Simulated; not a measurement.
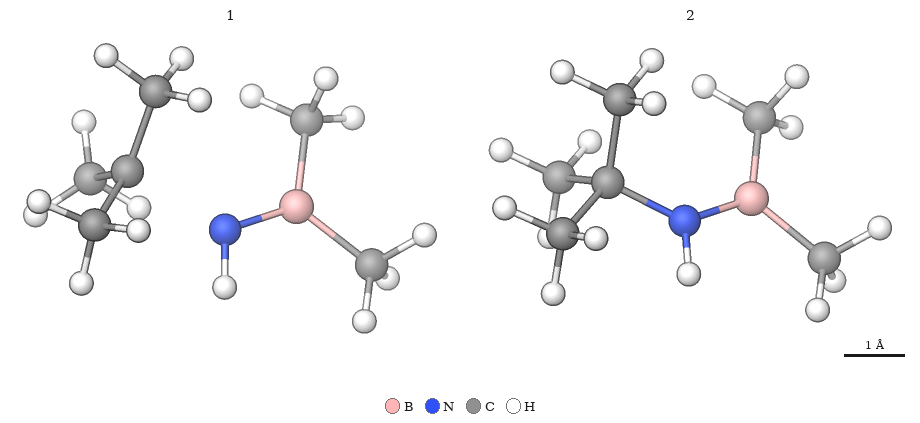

Two geometries of C6H16BN (started from a transition state, displaced along its imaginary mode), drawn at one scale. One is the start of a relaxation, the other its converged end. Style: ball-and-stick. Shown at a tilt.

Method: RKS PBE0-D4/def2-TZVP. Set-up: force threshold 0.005 eV/Å; at most 200 steps.

Which of the two is the end point?

Structure 2 is the relaxed one. After 19 accepted moves (21 points after the start) the energy has fallen by 69.9 kcal/mol. Largest force component: 5.4 eV/Å at the start, 0.0016 eV/Å at the end. The line search rejected the trial steps at points 11, 20 of the run, counted from 0. The atom that moves furthest after the best rigid fit is an H atom (1.12 Å). Largest moves by element: H 1.12 Å, C 0.40 Å, N 0.23 Å, B 0.17 Å. Near-neighbour distances that change, for instance: C–N 1.980 → 1.466 Å, C–H 0.965 → 1.092 Å, C–C 1.485 → 1.525 Å, B–C 1.600 → 1.582 Å. New bonds form: C–N (1.98 → 1.47 Å). Bond angles that change, for instance: C–C–H 81.5° → 110.3°, C–C–C 117.2° → 108.8°, H–C–H 115.7° → 108.0°.

Run time: the PBE0-D4/def2-TZVP run behind this (24 atoms in its input) needed 34 s of wall time on one NVIDIA H100 GPU, with 6 threads (processor not recorded). The GPU was shared, and the program was a development build.
